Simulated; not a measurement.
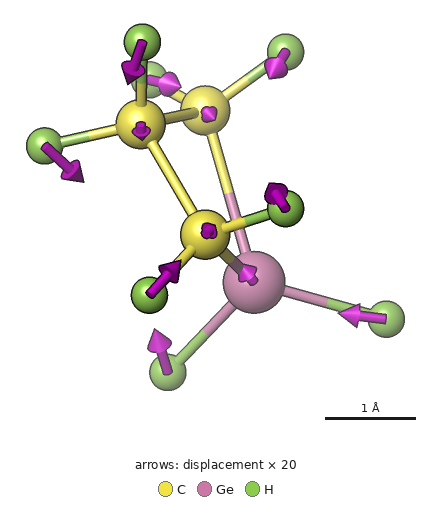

A relaxation of C3H8Ge. The starting structure is drawn; purple arrows show the displacements, 20 times their true length. The two geometries are superimposed by the best rigid fit.

A ball-and-stick model, seen from a free direction.

The start comes from PBE-D4/def2-SVP.

Theory: RKS PBE0-D4/def2-TZVP. Set-up: force threshold 0.005 eV/Å; at most 150 steps.

Which element moves most?

Hydrogen: up to 0.034 Å, against 0.016 Å for germanium.

What happened in the run?

After 6 geometry steps the energy has fallen by 0.044 eV. Largest force component: 0.53 eV/Å at the start, 0.0047 eV/Å at the end. An H atom moves most after the best rigid fit: 0.034 Å. Largest moves by element: H 0.034 Å, Ge 0.016 Å, C 0.012 Å. Among the contacts that change: C–Ge 1.997 → 1.977 Å, C–H 1.109 → 1.092 Å, Ge–H 1.556 → 1.542 Å, C–C 1.557 → 1.547 Å.

Timing: the PBE0-D4/def2-TZVP relaxation behind this (12 atoms in its input) took 29 s (wall time) on 4 threads of Arm Neoverse V1. Command: `dft run in.yaml --threads 4 --pin off --events-out ev --progress --plain --max-ram 10444MiB`. The host was shared, and the program was a development build.
